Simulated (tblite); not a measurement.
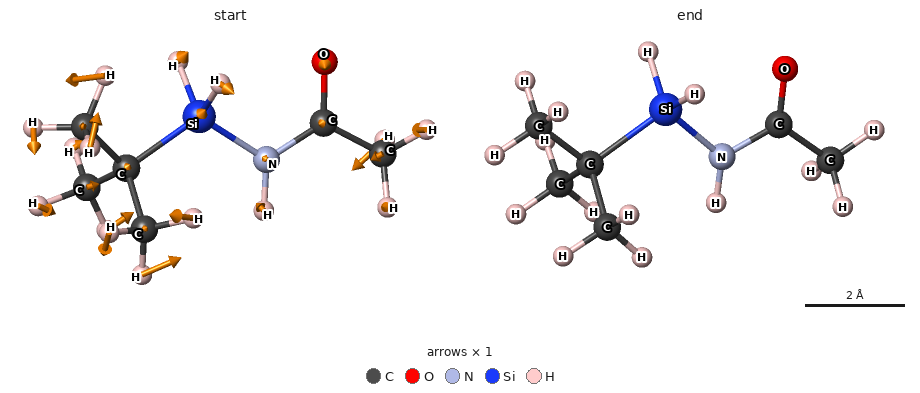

The structure of C6H15NOSi before (left) and after (right) a relaxation, at one scale. The orange arrows give the displacements, at their true length.

Style: ball-and-stick. Shown at a tilt.

These are results of GFN2-xTB geometry optimisation, gas phase in tblite 0.8.0, not measurements. 

Q: Describe what moved and what it gained.

A: An H atom moves most after the best rigid fit: 1.05 Å. By element the largest moves are H 1.05 Å, O 0.33 Å, Si 0.31 Å, C 0.30 Å, N 0.12 Å. Some distances before and after: O–Si 2.893 → 2.667 Å, C–Si 1.849 → 1.916 Å, C–N 1.412 → 1.348 Å, C–O 1.265 → 1.215 Å. Among the angles between lasting bonds that change: H–Si–H 104.3° → 114.3°, N–Si–C 114.8° → 105.7°, Si–N–H 120.5° → 127.6°. Groups turn about C–C by about 50°, C–C by about 40°, C–C by about 35°. The energy falls by 118.2 kJ/mol in 150 geometry steps. The run took 2.8 s on 1 thread of Arm Neoverse N1, with other jobs on the host.
